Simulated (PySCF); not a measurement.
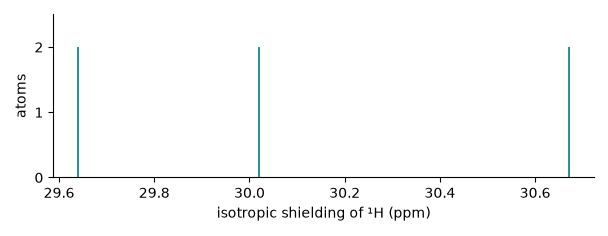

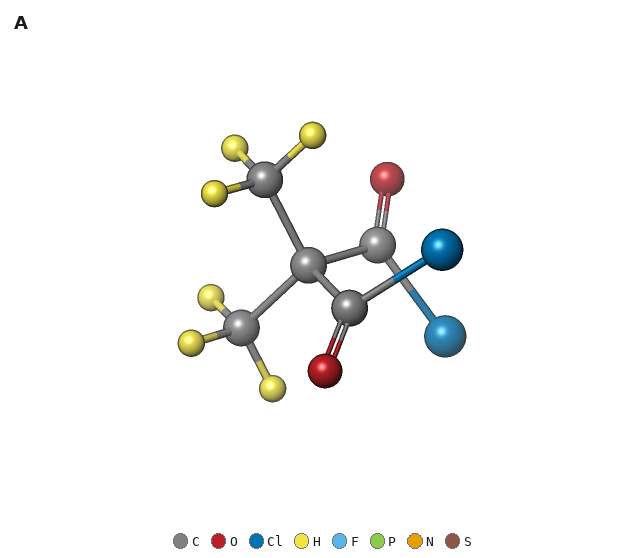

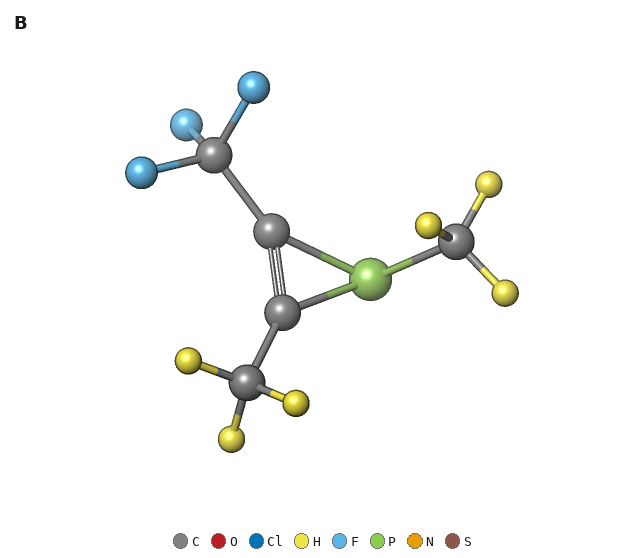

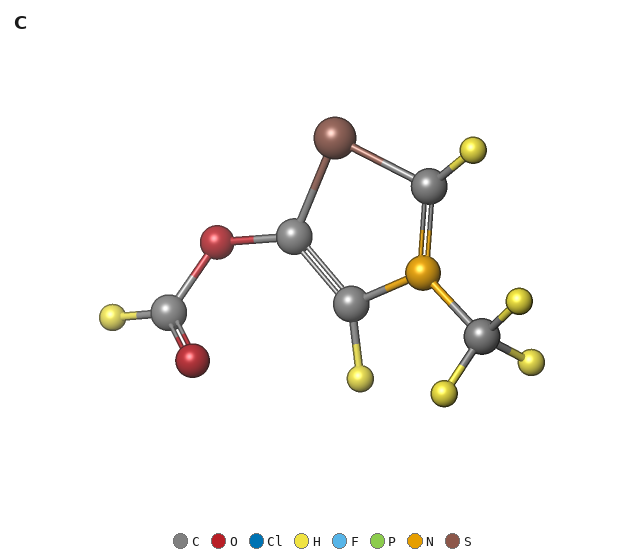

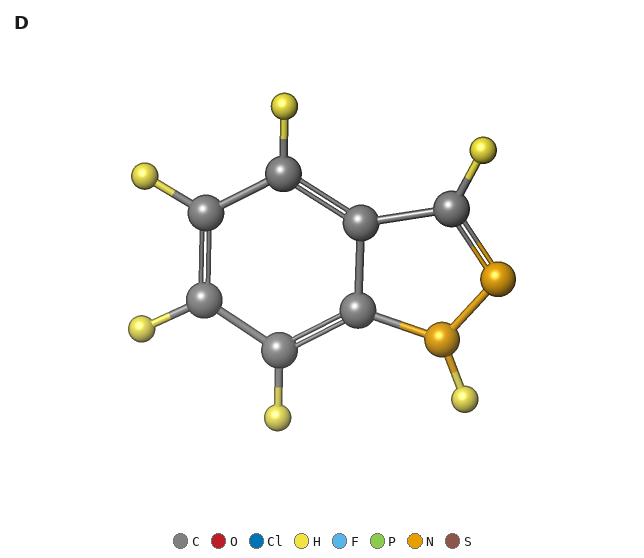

The sticks are computed shieldings of one of the molecules, for one fixed geometry (GFN2-xTB) with near-equal lines merged to their mean. Low shielding means a high chemical shift. Method: GIAO PBE0/pcSseg-1 NMR shielding, non-relativistic, gas phase (PySCF 2.14.0).

### Which molecule gives this pattern?

A, `CC(C)(C(=O)Cl)C(=O)Cl`. Its 6 H atoms give lines at 29.64 (2 atoms), 30.02 (2 atoms), 30.67 (2 atoms) ppm.

The geometry is semi-empirical. Around P such bond lengths and angles can be off by a tenth of an ångström or more and by several degrees, and values that hang on the shape move with them.

Cost: 4 timed runs behind this (PBE0/pcSseg-1 NMR shielding; inputs of 15 atoms) took 22 to 43 s of wall time each, on one thread (processor not recorded).
